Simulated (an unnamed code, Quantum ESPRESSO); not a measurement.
# Ballistic transmission: B chain with one atom pushed 1.0 Å aside at constant bond length, part 3 of 4

Aim: the zero-bias transmission with pwcond for this junction: B chain with one atom pushed 1.0 Å aside at constant bond length.

Quantum ESPRESSO 7.5; plane-wave DFT, PBE, GBRV ultrasoft pseudopotentials; cross-check by the unnamed code with PAW datasets.

So far. Step 2 (Ground state): The run needed 18 iterations to bring the estimated error under 1e-07 Ry; the largest force on any atom, held or free, is 1.32 eV/Å. Step 3 (Transmission with pwcond.x): At no point does T exceed the number of channels. That doesn't clear the run: at some energies its lead has fewer channels than the second code's.

## Step 4: The open system, with ewind = 1.0

Level of this step: transmission by pwcond, lead and junction from one cell; plane-wave DFT, PBE, GBRV ultrasoft pseudopotentials (Quantum ESPRESSO).

A sensitivity test on the input.

cond.w.in

```
&inputcond
  outdir = './out'
  prefixt = 'scf'
  tran_file = 'cond.w.dat'
  bdl = 0.6200000000
  bds = 2.5891391813
  ikind = 1
  ewind = 1.0
  epsproj = 1e-05
  nz1 = 7
  energy0 = 2.0
  denergy = -0.1
/
1
  0.00000000 0.00000000 1.00000000
41
```

Started as:

```sh
$ OMP_NUM_THREADS=1 mpirun -n 2 pwcond.x -in cond.w.in > cond.w.out
```

Numbers of over 12 decimals in the logs are rounded to 6 here.

The program printed:

```text
[banner, memory and clock lines left out]
Program PWCOND v.7.5 starts
[citation notice left out]

[...]
./out/scf.save/

[...]
negative rho (up, down):  1.899E-06 0.000E+00
     Reading collected, re-writing distributed wavefunctions

===== INPUT FILE containing all the regions =====

     GEOMETRY:

     lattice parameter (alat)  =      14.1729  a.u.
     the volume                =    7371.1592 (a.u.)^3
     the cross section         =     200.8724 (a.u.)^2
     l of the unit cell        =       2.5891 (alat)
     number of atoms/cell      =           13
     number of atomic types    =            1

     crystal axes: (cart. coord. in units of alat)
               a(1) = (  1.0000  0.0000  0.0000 )
               a(2) = (  0.0000  1.0000  0.0000 )
               a(3) = (  0.0000  0.0000  2.5891 )

   Cartesian axes

     site n.     atom                  positions (alat units)
          1        B      tau(  1)=(  0.5000  0.5000  2.5891  )
          2        B      tau(  2)=(  0.5000  0.5000  0.2067  )
          3        B      tau(  3)=(  0.5000  0.5000  0.4133  )
          4        B      tau(  4)=(  0.5000  0.5000  0.6200  )
          5        B      tau(  5)=(  0.5000  0.5000  0.8267  )
          6        B      tau(  6)=(  0.5000  0.5000  1.0333  )
          7        B      tau(  7)=(  0.6333  0.5000  1.1912  )
          8        B      tau(  8)=(  0.5000  0.5000  1.3491  )
          9        B      tau(  9)=(  0.5000  0.5000  1.5558  )
         10        B      tau( 10)=(  0.5000  0.5000  1.7625  )
         11        B      tau( 11)=(  0.5000  0.5000  1.9691  )
         12        B      tau( 12)=(  0.5000  0.5000  2.1758  )
         13        B      tau( 13)=(  0.5000  0.5000  2.3825  )

     nr1s                      =           54
     nr2s                      =           54
     nr3s                      =          144
     nr1sx                     =           54
     nr2sx                     =           54
     nr3sx                     =          144
     nr1                       =           60
     nr2                       =           60
     nr3                       =          160
     nr1x                      =           60
     nr2x                      =           60
     nr3x                      =          160

 _______________________________
  Radii of nonlocal spheres:

     type       ibeta     ang. mom.          radius (alat units)
       B          1         0                    0.0882
       B          2         0                    0.0882
       B          3         1                    0.0882
       B          4         1                    0.0882
----- General information -----

--- T calc. with identical leads (ikind=1) ---

     nrx                       =           54
     nry                       =           54
     nz1                       =            7

     energy0               =         2.0E+00
     denergy               =        -1.0E-01
     nenergy               =         41
     ecut2d                =         3.4E+01
     ewind                 =         1.0E+00
     epsproj               =         1.0E-05

     number of k_|| points=    1
                       cryst. coord.
        k(    1) = (   0.0000000   0.0000000), wk =   1.0000000
----- Information about left/right lead -----

     nocros                   =            8
     noins                    =           16
     norb                     =           32
     norbf                    =           88
     nrz                      =           34

      iorb      type   ibeta   ang. mom.   m       position (alat)
        1        1       1        0        1   taunew(   1)=(  0.5000  0.5000  0.0000)
        2        1       2        0        1   taunew(   2)=(  0.5000  0.5000  0.0000)
[...]
32        1       4        1        3   taunew(  32)=(  0.5000  0.5000  0.6200)
    k slab    z(k)  z(k+1)     crossing(iorb=1,norb)
    1   0.0000 0.0182 0.0182   11111111000000000000000000000000
    2   0.0182 0.0365 0.0182   11111111000000000000000000000000
[...]
34   0.6018 0.6200 0.0182   00000000000000000000000011111111
----- Information about scattering region -----

     noins                    =           72
     norb                     =           88
     norbf                    =           88
     nrz                      =          110

      iorb      type   ibeta   ang. mom.   m       position (alat)
        1        1       1        0        1   taunew(   1)=(  0.5000  0.5000 -0.0000)
        2        1       2        0        1   taunew(   2)=(  0.5000  0.5000 -0.0000)
[...]
88        1       4        1        3   taunew(  88)=(  0.5000  0.5000  1.9691)
 ngper, shell number =          545          70
 ngper, n2d =          545          74
---  E-Ef =    2.0000000  k =    0.0000000   0.0000000
---  ie =          1  ik =          1
 Nchannels of the left tip =            2
 Right moving states:
   k1(2pi/a)   k2(2pi/a)   E-Ef (eV)
  -0.3294425  -0.0000005   2.0000000
  -0.3309612  -0.0000004   2.0000000
 Left moving states:
   k1(2pi/a)   k2(2pi/a)   E-Ef (eV)
   0.3294425  -0.0000005   2.0000000
   0.3309612  -0.0000004   2.0000000

 to transmit
 Band j to band i transmissions and reflections:
    j         i     |T_ij|^2    |R_ij|^2

    1 -->     1     0.06952     0.93048
    1 -->     2     0.00000     0.00000
   Total T_j, R_j =    0.06952  0.93048

    2 -->     1     0.00000     0.00000
    2 -->     2     0.96877     0.03123
   Total T_j, R_j =    0.96877  0.03123

E-Ef(ev), T(x2 spins) =    2.0000000   2.0765702
---  E-Ef =    1.9000000  k =    0.0000000   0.0000000
---  ie =          2  ik =          1
 Nchannels of the left tip =            2
 Right moving states:
   k1(2pi/a)   k2(2pi/a)   E-Ef (eV)
  -0.3409100  -0.0000005   1.9000000
  -0.3424533  -0.0000004   1.9000000
 Left moving states:
   k1(2pi/a)   k2(2pi/a)   E-Ef (eV)
   0.3409100  -0.0000005   1.9000000
   0.3424532  -0.0000004   1.9000000

 to transmit
 Band j to band i transmissions and reflections:
    j         i     |T_ij|^2    |R_ij|^2

    1 -->     1     0.07888     0.92112
    1 -->     2     0.00000     0.00000
   Total T_j, R_j =    0.07888  0.92112

    2 -->     1     0.00000     0.00000
    2 -->     2     0.96851     0.03149
   Total T_j, R_j =    0.96851  0.03149

E-Ef(ev), T(x2 spins) =    1.9000000   2.0947719
---  E-Ef =    1.8000000  k =    0.0000000   0.0000000
---  ie =          3  ik =          1
 Nchannels of the left tip =            2
 Right moving states:
   k1(2pi/a)   k2(2pi/a)   E-Ef (eV)
  -0.3525722  -0.0000005   1.8000000
  -0.3541410  -0.0000004   1.8000000
 Left moving states:
   k1(2pi/a)   k2(2pi/a)   E-Ef (eV)
   0.3525722  -0.0000005   1.8000000
   0.3541410  -0.0000004   1.8000000

 to transmit
 Band j to band i transmissions and reflections:
    j         i     |T_ij|^2    |R_ij|^2

    1 -->     1     0.08585     0.91415
    1 -->     2     0.00000     0.00000
   Total T_j, R_j =    0.08585  0.91415

    2 -->     1     0.00000     0.00000
    2 -->     2     0.96782     0.03218
   Total T_j, R_j =    0.96782  0.03218

E-Ef(ev), T(x2 spins) =    1.8000000   2.1073230
[... further energies and points left out ...]
---  E-Ef =   -1.8000000  k =    0.0000000   0.0000000
---  ie =         39  ik =          1
 Nchannels of the left tip =            0
 Right moving states:
   k1(2pi/a)   k2(2pi/a)   E-Ef (eV)
 Left moving states:
   k1(2pi/a)   k2(2pi/a)   E-Ef (eV)

 to transmit
          E-Ef(ev), T =   -1.8000000   0.0000000
---  E-Ef =   -1.9000000  k =    0.0000000   0.0000000
---  ie =         40  ik =          1
 Nchannels of the left tip =            0
 Right moving states:
   k1(2pi/a)   k2(2pi/a)   E-Ef (eV)
 Left moving states:
   k1(2pi/a)   k2(2pi/a)   E-Ef (eV)

 to transmit
          E-Ef(ev), T =   -1.9000000   0.0000000
---  E-Ef =   -2.0000000  k =    0.0000000   0.0000000
---  ie =         41  ik =          1
 Nchannels of the left tip =            0
 Right moving states:
   k1(2pi/a)   k2(2pi/a)   E-Ef (eV)
 Left moving states:
   k1(2pi/a)   k2(2pi/a)   E-Ef (eV)

 to transmit
          E-Ef(ev), T =   -2.0000000   0.0000000
   T_tot     2.00000      0.20766E+01
   T_tot     1.90000      0.20948E+01
   T_tot     1.80000      0.21073E+01
   T_tot     1.70000      0.21141E+01
   T_tot     1.60000      0.21154E+01
   T_tot     1.50000      0.21118E+01
   T_tot     1.40000      0.21043E+01
   T_tot     1.30000      0.20940E+01
   T_tot     1.20000      0.20817E+01
   T_tot     1.10000      0.20680E+01
   T_tot     1.00000      0.20512E+01
   T_tot     0.90000      0.20212E+01
   T_tot     0.80000      0.18885E+01
   T_tot     0.70000      0.00000E+00
   T_tot     0.60000      0.18670E+01
   T_tot     0.50000      0.20404E+01
   T_tot     0.40000      0.20844E+01
   T_tot     0.30000      0.21126E+01
   T_tot     0.20000      0.21363E+01
   T_tot     0.10000      0.21561E+01
   T_tot    -0.00000      0.21700E+01
   T_tot    -0.10000      0.21745E+01
   T_tot    -0.20000      0.21672E+01
   T_tot    -0.30000      0.21484E+01
   T_tot    -0.40000      0.21195E+01
   T_tot    -0.50000      0.20780E+01
   T_tot    -0.60000      0.20119E+01
   T_tot    -0.70000      0.19015E+01
   T_tot    -0.80000      0.17231E+01
   T_tot    -0.90000      0.13633E+01
   T_tot    -1.00000      0.00000E+00
   T_tot    -1.10000      0.00000E+00
   T_tot    -1.20000      0.00000E+00
   T_tot    -1.30000      0.00000E+00
   T_tot    -1.40000      0.00000E+00
   T_tot    -1.50000      0.00000E+00
   T_tot    -1.60000      0.00000E+00
   T_tot    -1.70000      0.00000E+00
   T_tot    -1.80000      0.00000E+00
   T_tot    -1.90000      0.00000E+00
   T_tot    -2.00000      0.00000E+00

[...]
```

The changed values were drawn from a wide range, not chosen for quality; the comparison shows what they did here together.

Beside the run it was changed from:

| quantity | this run | unchanged run | difference |
| --- | --- | --- | --- |
| transmission at the Fermi level, one spin | 1.085 | 1.085 | 1.3e-4 |
| lead channels at the Fermi level, one spin | 2 | 2 | 0 |

Over all energies T moves by up to 0.0013, at -0.9 eV.

The physical values in this table stay within 0.05 %.

## Step 5: Cross-check with the unnamed code

As a check, the same structure is run in the unnamed code.

Level of this step: plane-wave DFT, PBE, unnamed-code PAW (unnamed code).

input.yaml

```yaml
crystal:
  lattice:
    - [7.5, 0.0, 0.0]
    - [0.0, 7.5, 0.0]
    - [0.0, 0.0, 19.4185438565]
  atoms:
    - { symbol: B, position: [0.5, 0.5, 0.0] }
    - { symbol: B, position: [0.5, 0.5, 0.0798206092] }
    - { symbol: B, position: [0.5, 0.5, 0.1596412184] }
    - { symbol: B, position: [0.5, 0.5, 0.2394618275] }
    - { symbol: B, position: [0.5, 0.5, 0.3192824367] }
    - { symbol: B, position: [0.5, 0.5, 0.3991030459] }
    - { symbol: B, position: [0.633333333, 0.5, 0.4600896954] }
    - { symbol: B, position: [0.5, 0.5, 0.5210763449] }
    - { symbol: B, position: [0.5, 0.5, 0.6008969541] }
    - { symbol: B, position: [0.5, 0.5, 0.6807175633] }
    - { symbol: B, position: [0.5, 0.5, 0.7605381725] }
    - { symbol: B, position: [0.5, 0.5, 0.8403587816] }
    - { symbol: B, position: [0.5, 0.5, 0.9201793908] }
kpoints:
  mp_grid: { grid: [1, 1, 4] }
hamiltonian:
  xc: pbe
scf:
  occupations: { method: fermi_dirac, width: 0.1 }
  convergence: { dr2_threshold: 1.0e-08 }
output:
  transmission:
    leads: [[0, 1]]
    e_range: [-2.0, 2.0]
    de: 0.05
    kmesh: [1, 1]
    reduced_basis: true
  write_potential: true
  write_density: true
  volumetric_format: npy
  elf: true
```

Started as:

```sh
$ dft run input.yaml --threads 2 --pin off --max-ram 4096MiB --backend cpu --events-out ev --progress --plain --runs-dir out
```

The program printed:

```text
Engine: dft, aarch64-unknown-linux-gnu
Pseudopotentials: kind: paw
Pseudopotential: B, paw, valence charge 3, recommended cutoff 420 eV (normal), B.paw
Functional definition: PBE
  parameter kappa = 0.804
  parameter beta = 0.066725
  exchange = pbe_x(kappa = kappa, mu = beta*pi^2/3)
  correlation = pbe_c(beta = beta)
Crystal: 13 atoms, lattice volume = 1092.293 Å³
Basis set: ecut = 420 eV, 21289 PW (Γ)
Bands: 33, of which v1, the nominal top of the filled ones, is band 20 counted from 1 (19 counted from 0)
Symmetry: 4 space group operations
Space group: Pmm2 (ITA 25), of the structure as read, at distance tolerance 1.0e-4 Å
k-points: 3 of 4
Non-local potential: B, projectors of the file, l = 0: 2, l = 1: 2, l = 2: 1
PAW form: soft (Blöchl's): semilocal exchange-correlation on the pseudo side does not see the compensation charge
PAW one-centre angular grid: B, 110 points (default); XC on 64 Gauss nodes
Initial density: superposition of atomic densities (neutral atoms: chi_scale 0, normalization atom), corrected by the library's trained network
Initial wavefunctions: pseudopotential atomic-orbital guess
Functional: x = pbe(κ = 0.804, μ = 0.219515), c = pbe(β = 0.066725)
SCF iter   1: F=—  HF=-2003.802118 eV  |F-HF|=—  |Δ(HF+E_count)|=         —  Δρ=5.36e-3  dr2=8.75e-1  ethr=1.77e-3  ⟨swp⟩=15.7  Hψ=801  notcnv=0  defer=4
preconditioner: auto → LDOS  [insulator: Δε(μ)=0.242 eV  Ē_g=6.819 eV  σ=0.100 eV  W_gap=0.53  n_scr=72 (ndim 8)  ℏωp=7.0 eV  f_vac=0.662  D(μ)=6.33/eV (n_scr^D=18)  ε∞_Penn≈2.1  β→1.0]
SCF iter   2: F=—  HF=-2003.762711 eV  |F-HF|=—  |Δ(HF+E_count)|=   3.94e-2  Δρ=2.83e-3  dr2=3.00e-1  ethr=1.77e-3  ⟨swp⟩=2.7  Hψ=203  notcnv=0  defer=7
SCF iter   3: F=—  HF=-2003.730880 eV  |F-HF|=—  |Δ(HF+E_count)|=   3.18e-2  Δρ=6.92e-4  dr2=2.40e-2  ethr=7.70e-4  ⟨swp⟩=3.0  Hψ=155  notcnv=0  defer=7
SCF iter   4: F=—  HF=-2003.729553 eV  |F-HF|=—  |Δ(HF+E_count)|=   1.33e-3  Δρ=2.16e-4  dr2=1.36e-3  ethr=6.17e-5  ⟨swp⟩=1.0  Hψ=92  notcnv=0  defer=7
SCF iter   5: F=—  HF=-2003.729550 eV  |F-HF|=—  |Δ(HF+E_count)|=   3.19e-6  Δρ=7.41e-5  dr2=1.09e-4  ethr=3.48e-6  ⟨swp⟩=2.3  Hψ=141  notcnv=0  defer=7
SCF iter   6: F=—  HF=-2003.729539 eV  |F-HF|=—  |Δ(HF+E_count)|=   1.01e-5  Δρ=2.36e-5  dr2=1.37e-5  ethr=2.79e-7  ⟨swp⟩=2.3  Hψ=149  notcnv=0  defer=7
SCF iter   7: F=—  HF=-2003.729539 eV  |F-HF|=—  |Δ(HF+E_count)|=   9.30e-7  Δρ=7.13e-6  dr2=8.18e-7  ethr=3.51e-8  ⟨swp⟩=3.0  Hψ=154  notcnv=0  defer=7
SCF iter   8: F=—  HF=-2003.729409 eV  |F-HF|=—  |Δ(HF+E_count)|=   1.30e-4  Δρ=1.99e-6  dr2=8.07e-8  ethr=2.10e-9  ⟨swp⟩=3.0  Hψ=165  notcnv=0  defer=7
SCF iter   9: F=-2003.729409 eV  HF=-2003.729409 eV  |F-HF|=1.20e-9  |Δ(HF+E_count)|=   1.25e-8  Δρ=4.13e-7  dr2=3.59e-9  ethr=2.56e-11  ⟨swp⟩=16.0  Hψ=468  notcnv=0
SCF 1 converged in 9 iterations: F = -2003.729409 eV  dr2 = 3.59e-9
  greatest PAW one-centre occupation: 0.600 electrons in one spin orbital (limit 2), on the B atom at site 8 (counted from 0), in its partial waves of l = 0
transmission: 24 of 144 steps passed
transmission: 48 of 144 steps passed
[...]
transmission: 144 of 144 steps passed
WARN: The output density's exchange-correlation potential varies sharply where the density is thin. Do not read a vacuum level from v_tot or v_xc, or from such a field of the output density. On a cell that repeats whose density bears no net charge and no dipole along the vacuum's axis use v_es (v_loc + v_h of the components); under efield.dipole_correction with no amplitude use v_es + v_field, which holds any externa [...]
SCF converged after 9 iterations
Free energy (F): -2003.729409 eV
Harris-Foulkes:  -2003.729409 eV  (|F-HF|=1.20e-9)
Internal energy: -2003.505258 eV  (E = F + TS)
E sigma→0 (E₀):  -2003.617333 eV
Entropy (-TS):   -0.224151 eV (-17.242 meV/atom)
Fermi energy:    -4.424292 eV
--- Per-component energies (eV) ---
  E_band       = -327.485444
  E_kinetic    = 568.427659
  E_local      = -2441.543500  (includes V_loc(G=0)·N_el)
  E_nonlocal   = 175.635541
  E_hartree    = 928.504316
  E_xc         = -385.206836
  E_vxc        = -450.600390  (∫ρ·V_xc dr)
  E_paw        = -1023.206414  (= ΣΔE_a)
  E_vpaw       = -36.412410  (= ΣTr[D̂ρ^β])
  E_aug_tail   = -0.000034  (compensation charges beyond the density's cutoff)
  E_ewald      = 173.884010
  E_smearing   = -0.224151  (= −TS)
  E_closure    = -0.000000  (closes the sum)
  Σ components = -2003.729409   (vs F -2003.729409, Δ=0.00e0)
--- Band table (eV) ---
  k-point 0: bands = [... 16 lower, -5.1264, -5.0596, -4.8410, -4.2149, -4.0208, -3.9425, -3.5999, -2.5875, ... 9 higher]
  k-point 1: bands = [... 16 lower, -5.2224, -4.8848, -4.8069, -4.3313, -4.2720, -3.5880, -3.5258, -2.6689, ... 9 higher]
  k-point 2: bands = [... 16 lower, -5.2352, -4.7699, -4.6328, -4.6309, -4.3277, -3.4491, -3.2089, -3.0852, ... 9 higher]
--- Transmission ---
  basis      : 497 plane waves across, 24 finite elements along
  points     : 1, standing for a mesh of 1 x 1
  energies   : 81 from -2.000000 to 2.000000 eV about the Fermi level, 0.050000 eV apart; the leads are filled to 0.000000 eV, and channels, transmission and decay are at 0.000000 eV
  crystal 0  : B1, at the sites [0, 1], period 1.5500 Å, over 18.60 Å; its Hamiltonian steps by up to 57.8 meV: too much for a lead, lay more layers or, if its atoms are ordered, name the step of that order
    offset         : up to 0.0000 Å between an atom of the period and one for which it stands
    channels       : 2.000000e0 a spin
    conductance    : none, the energies end too early or step too widely for 300 K: set another output.transmission.e_range or a lower de, or, where they end at an eighth of basis.ecutwfc, a higher one
  junction   : crystal 0 to crystal 0, -0.20 to 17.67 Å
    transmission   : 1.074397e0 a spin
    error estimate : 8.796169e-5 a spin from the reduction of the transverse basis, at the most 1.894831e-4 at -0.750000 eV
    conductance    : none, the energies end too early or step too widely for 300 K: set another output.transmission.e_range or a lower de, or, where they end at an eighth of basis.ecutwfc, a higher one
```

Elapsed: 19 s, on 2 threads; peak memory 0.79 GiB; 36 s of CPU time.

This step gave:

| Property | Result |
| --- | --- |
| free energy | -2003.7294 eV |
| energy at zero smearing | -2003.6173 eV |
| smearing term TS | 0.2242 eV |
| Fermi energy | -4.424 eV |
| symmetry operations | 4 |
| transmission at the Fermi level, one spin | 1.074 |
| step of the lead's Hamiltonian over a period | 57.8 meV |

Per spin. Table of transmission by energy, zero at the Fermi level:

| energy (eV) | transmission |
| --- | --- |
| -2.000 | 0 |
| -1.800 | 0 |
| -1.600 | 0 |
| -1.400 | 0 |
| -1.200 | 0 |
| -1.000 | 7.8e-4 |
| -0.800 | 0.701 |
| -0.600 | 1.00 |
| -0.400 | 1.06 |
| -0.200 | 1.07 |
| -0.100 | 1.08 |
| 0.000 | 1.07 |
| 0.200 | 1.06 |
| 0.400 | 1.05 |
| 0.600 | 1.04 |
| 0.800 | 1.03 |
| 1.000 | 1.04 |
| 1.200 | 1.04 |
| 1.400 | 1.05 |
| 1.600 | 1.05 |
| 1.800 | 1.05 |
| 2.000 | 1.04 |

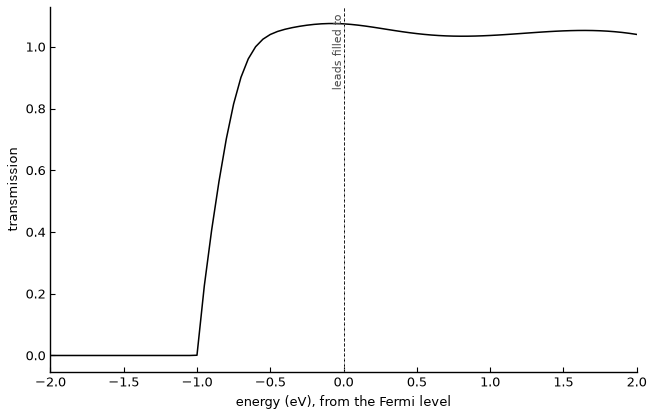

Transmission, plotted against energy.

(Continued in part 4 of 4.)

[Logs are printed without paths, hosts, clocks, repeated set-up lines and the standing remarks that a program may print on its own settings, such as how far it seeks lower states.]

[Hosts, paths, dates, database ids (printed as entryN), source tags and the programs' standing remarks are cut or masked in the printed files.]

[Maps of the electrostatic potential energy from the unnamed code leave out the sawtooth potential of an applied field or a dipole correction, so their vacuum need not be flat; planar profiles and work functions include it.]
